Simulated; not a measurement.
## Run report: Ti₂Ge, single-point calculation

Ti₂Ge (P6/mmm, 6 atoms in the cell), computed with DFT PBE, scalar-relativistic, plane waves, PAW, no spin polarisation.

The structure was built on a prototype by a generator; it need not be a known phase. It belongs to a series of runs on one base structure; here: AlB2 type (P6/mmm, No. 191); cell x2. Figures and captions count atoms from 1; the log counts them from 0 in places.

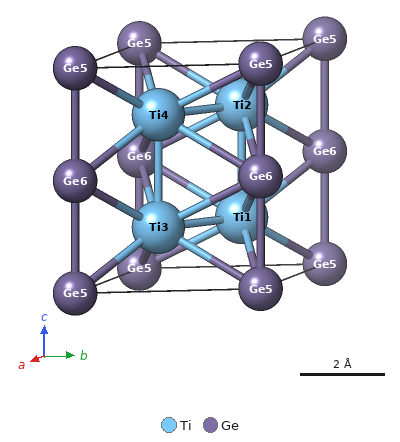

Fig. 1: The structure (ball-and-stick view of the cell of the calculation, seen slightly off an axis; atoms are numbered from 1 in the order of the input). Near neighbours in the crystal (not all of them lie inside the picture): Ti has 6 Ge at 2.93 Å and 5 Ti at 2.59 to 2.71 Å; Ge has 2 Ge at 2.71 Å and 12 Ti at 2.93 Å.

Input
```yaml
crystal:
  lattice:
    - [4.4930195901, 0.0, 0.0]
    - [-2.246509795, 3.8910691047, 0.0]
    - [0.0, 0.0, 5.4231304538]
  atoms:
    - { symbol: Ti, position: [0.3333333333, 0.6666666667, 0.25] }
    - { symbol: Ti, position: [0.3333333333, 0.6666666667, 0.75] }
    - { symbol: Ti, position: [0.6666666667, 0.3333333333, 0.25] }
    - { symbol: Ti, position: [0.6666666667, 0.3333333333, 0.75] }
    - { symbol: Ge, position: [0.0, 0.0, 1.0] }
    - { symbol: Ge, position: [0.0, 0.0, 0.5] }
basis:
  ecutwfc: 420
kpoints:
  mp_grid: { grid: [6, 6, 4] }
hamiltonian:
  xc: pbe
scf:
  occupations: { method: gaussian, width: 0.1 }
output:
  forces: true
  stress: true
  eigenvalues: true
```

Launch command:
```bash
dft run input.yaml --threads 1 --pin off --max-ram 2560MiB --backend cpu --events-out ev --progress --plain --runs-dir out
```

The program's output
```
Engine: dft, x86_64-unknown-linux-gnu
Pseudopotentials: kind: paw
Pseudopotential: Ti, paw, valence charge 12, recommended cutoff 420 eV (normal), Ti.paw
Pseudopotential: Ge, paw, valence charge 14, recommended cutoff 420 eV (normal), Ge.paw
Functional definition: PBE
  parameter kappa = 0.804
  parameter beta = 0.06672455060314922
  exchange = pbe_x(kappa = kappa, mu = beta*pi^2/3)
  correlation = pbe_c(beta = beta)
Crystal: 6 atoms, lattice volume = 94.811 Å³
Basis set: ecut = 420 eV, 1861 PW (Γ), exchange–correlation on 64×64×80 points (8 copies of the dense FFT grid, shifted against one another)
Bands: 46, of which v1, the nominal top of the filled ones, is band 38 counted from 1 (37 counted from 0)
Symmetry: 48 space group operations
Space group: P6/mmm (ITA 191), of the structure as read, at distance tolerance 4.6e-5 Å
k-points: 21 of 144
Non-local potential: Ti, projectors of the file, l = 0: 3, l = 1: 2, l = 2: 3, l = 3: 1
Non-local potential: Ge, projectors of the file, l = 0: 2, l = 1: 2, l = 2: 3, l = 3: 1
PAW form: soft (Blöchl's): semilocal exchange-correlation on the pseudo side does not see the compensation charge
PAW one-centre angular grid: Ti, 590 points (default); XC on 64 Gauss nodes
PAW one-centre angular grid: Ge, 590 points (default); XC on 64 Gauss nodes
Initial density: superposition of atomic densities (neutral atoms: chi_scale 0, normalization atom), corrected by the library's trained network
Initial wavefunctions: pseudopotential atomic-orbital guess
Functional: x = pbe(κ = 0.804, μ = 0.2195149727645171), c = pbe(β = 0.06672455060314922)
SCF iter   1: F=—  HF=-18589.317199 eV  |F-HF|=—  |Δ(HF+E_count)|=         —  Δρ=4.77e-3  dr2=1.76e-2  ethr=1.77e-3  ⟨swp⟩=5.3  Hψ=3699  notcnv=0
preconditioner: auto → Kerker (q_TF=auto, 2.630 Å⁻¹)  [metal: Δε(μ)=0.007 eV  Ē_g=14.368 eV  σ=0.100 eV  W_gap=0.04  n_scr=22 (ndim 8)  ℏωp=25.3 eV  f_vac=0.000  D(μ)=9.45/eV (n_scr^D=108)]
SCF iter   2: F=—  HF=-18589.313041 eV  |F-HF|=—  |Δ(HF+E_count)|=   4.16e-3  Δρ=1.94e-3  dr2=3.83e-3  ethr=2.32e-5  ⟨swp⟩=1.6  Hψ=1166  notcnv=0
SCF iter   3: F=—  HF=-18589.312619 eV  |F-HF|=—  |Δ(HF+E_count)|=   4.23e-4  Δρ=5.77e-4  dr2=4.17e-4  ethr=5.04e-6  ⟨swp⟩=2.0  Hψ=1141  notcnv=0
SCF iter   4: F=—  HF=-18589.312594 eV  |F-HF|=—  |Δ(HF+E_count)|=   2.44e-5  Δρ=1.52e-4  dr2=1.30e-5  ethr=5.48e-7  ⟨swp⟩=2.0  Hψ=1369  notcnv=0
SCF iter   5: F=—  HF=-18589.312512 eV  |F-HF|=—  |Δ(HF+E_count)|=   8.23e-5  Δρ=5.86e-5  dr2=2.45e-6  ethr=1.71e-8  ⟨swp⟩=2.0  Hψ=1373  notcnv=0
SCF iter   6: F=-18589.312512 eV  HF=-18589.312512 eV  |F-HF|=6.62e-8  |Δ(HF+E_count)|=   2.24e-7  Δρ=1.33e-5  dr2=8.21e-8  ethr=1.32e-10  ⟨swp⟩=6.9  Hψ=4318  notcnv=0
SCF 1 converged in 6 iterations: F = -18589.312512 eV  dr2 = 8.21e-8
  greatest PAW one-centre occupation: 0.999 electrons in one spin orbital (limit 2), on the Ti atom at site 3 (counted from 0), in its partial waves of l = 0
SCF converged after 6 iterations
Free energy (F): -18589.312512 eV
Harris-Foulkes:  -18589.312512 eV  (|F-HF|=6.62e-8)
Internal energy: -18589.266161 eV  (E = F + TS)
E sigma→0 (E₀):  -18589.289337 eV
Entropy (-TS):   -0.046351 eV (-7.725 meV/atom)
Fermi energy:    14.668193 eV
--- Per-component energies (eV) ---
  E_band       = -694.217007
  E_kinetic    = 1326.206011
  E_local      = -7086.871697  (includes V_loc(G=0)·N_el)
  E_nonlocal   = 878.191143
  E_hartree    = 3066.085391
  E_xc         = -544.357971
  E_vxc        = -621.893777  (∫ρ·V_xc dr)
  E_paw        = -8237.910338  (= ΣΔE_a)
  E_vpaw       = -1322.001023  (= ΣTr[D̂ρ^β])
  E_aug_tail   = 0.001065  (compensation charges beyond the density's cutoff)
  E_ewald      = -7990.609767
  E_smearing   = -0.046351  (= −TS)
  E_closure    = -0.000000  (closes the sum)
  Σ components = -18589.312512   (vs F -18589.312512, Δ=0.00e0)
--- Forces (eV/Å), atoms counted from 1 ---
  atom   1  Ti    -0.00000000     0.00000000     0.00000000
  atom   2  Ti    -0.00000000     0.00000000     0.00000000
  atom   3  Ti     0.00000000    -0.00000000     0.00000000
  atom   4  Ti     0.00000000    -0.00000000     0.00000000
  atom   5  Ge     0.00000000     0.00000000    -0.00000000
  atom   6  Ge    -0.00000000     0.00000000     0.00000000
  max |Σ_I F_I| component: 1.20e-16 eV/Å
--- Stress (GPa, compression-positive) ---
       -0.153534      -0.000000       0.000000
       -0.000000      -0.153534       0.000000
        0.000000       0.000000       0.647165
  P = ⅓ Tr σ = 0.1134 GPa (1.134 kbar)
--- Band table (eV; the first three rows and the last of 21) ---
  k-point 0: bands = ["-41.8971", "-41.8013", "-41.6724", "-41.5848", "-18.5390", "-18.4365", "-18.4365", "-18.3395", "-18.3395", "-18.3149", "-17.8324", "-17.7917", "-17.7917", "-17.7235", "-17.7235", "-17.6896", "-10.1467", "-10.0522", "-10.0522", "-9.9725", "-9.9725", "-9.9439", "-9.9439", "-9.9391", "-9.9391", "-9.9327", "3.3339", "7.8014", "9.1054", "11.1442", "11.1442", "12.7304", "12.9712", "12.9712", "13.7253", "13.7253", "14.3388", "14.7292", "14.7292", "14.9704", "14.9704", "15.8988", "15.8988", "15.9756", "16.7542", "16.7542"]
  k-point 1: bands = ["-41.8832", "-41.8155", "-41.6596", "-41.5977", "-18.4389", "-18.4224", "-18.4224", "-18.3538", "-18.3538", "-18.2259", "-17.9395", "-17.7839", "-17.7818", "-17.7818", "-17.7336", "-17.7336", "-10.1153", "-10.0407", "-10.0407", "-9.9843", "-9.9843", "-9.9640", "-9.9432", "-9.9432", "-9.9398", "-9.9398", "3.6619", "6.1920", "11.1236", "11.3804", "11.3804", "13.0099", "13.0099", "13.0804", "13.2298", "13.2298", "14.5422", "14.5422", "14.8759", "15.6617", "15.6617", "15.8731", "15.8731", "16.0452", "16.2432", "16.2432"]
  k-point 2: bands = ["-41.8495", "-41.8495", "-41.6288", "-41.6288", "-18.3883", "-18.3883", "-18.3883", "-18.3883", "-18.1928", "-18.1928", "-18.0075", "-18.0075", "-17.7577", "-17.7577", "-17.7577", "-17.7577", "-10.0397", "-10.0397", "-10.0126", "-10.0126", "-10.0126", "-10.0126", "-9.9415", "-9.9415", "-9.9415", "-9.9415", "4.6306", "4.6306", "12.0497", "12.0497", "12.0497", "12.0497", "13.1869", "13.1869", "13.8977", "13.8977", "13.8977", "13.8977", "15.8841", "15.8841", "15.8841", "15.8841", "16.3408", "16.3408", "16.3757", "16.3757"]
  k-point 20: bands = ["-41.7400", "-41.7400", "-41.7400", "-41.7400", "-18.4826", "-18.4826", "-18.1068", "-18.1068", "-18.1068", "-18.1068", "-18.0692", "-18.0692", "-18.0692", "-18.0692", "-17.6616", "-17.6616", "-10.0395", "-10.0395", "-10.0126", "-10.0126", "-10.0126", "-10.0126", "-9.9414", "-9.9414", "-9.9414", "-9.9414", "5.3217", "5.3217", "10.7769", "10.7769", "10.7769", "10.7769", "12.9542", "12.9542", "14.7355", "14.7355", "14.7355", "14.7355", "15.2467", "15.2467", "15.6362", "15.6362", "15.6362", "15.6362", "16.7739", "16.7739"]
```

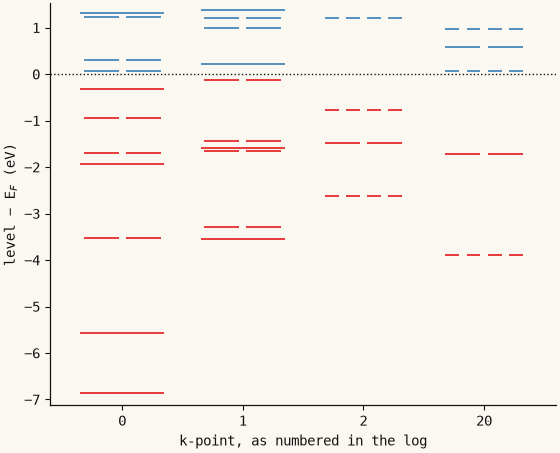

Fig. 2: Kohn–Sham levels near the Fermi level (dotted) at the few k-points that the log prints; levels within 0.02 eV of each other stand side by side. The system is metallic on the full mesh.

Summary

- outcome: converged
- space group (tolerance 0.01 Å): P6/mmm (191)
- electrons treated: 76
- free energy: −18589.3125 eV
- Fermi energy: 14.668 eV
- gap on the k-point mesh: none (metallic)
- pressure: 0.11 GPa
- largest force (length of the vector): under 0.001 eV/Å
- hardware: 1 thread of Intel Xeon @ 2.50GHz (Skylake/Cascade Lake), 192 GiB of memory available, shared host
- wall time: 6.2 s
- peak memory: 0.46 GiB
